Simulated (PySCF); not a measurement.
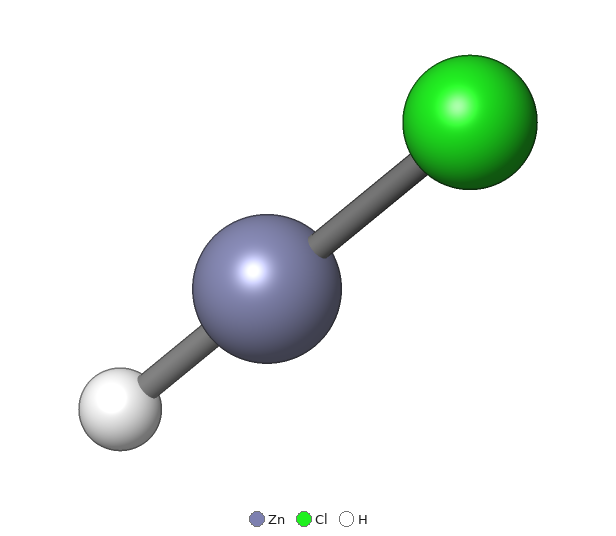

The picture shows a molecular structure as a ball-and-stick model. Every bond is drawn as one stick, whatever its order.

Computed geometry: PBE0-D4/def2-TZVP optimisation. No frequency run is at hand to confirm it as a minimum.

**Give the formula.**

ClHZn, 3 atoms: 1 chlorine, 1 hydrogen and 1 zinc.

**Count the bonded pairs by element.**

1 Cl–Zn, 1 Zn–H. Sticks follow a distance rule.

**Which point group does it belong to?**

C∞v.

Run time: the PBE0-D4/def2-TZVP relaxation behind this (3 atoms in its input) took 18 s of wall time on 4 threads of Arm Neoverse V1. The host was shared with other jobs, which can slow a run.
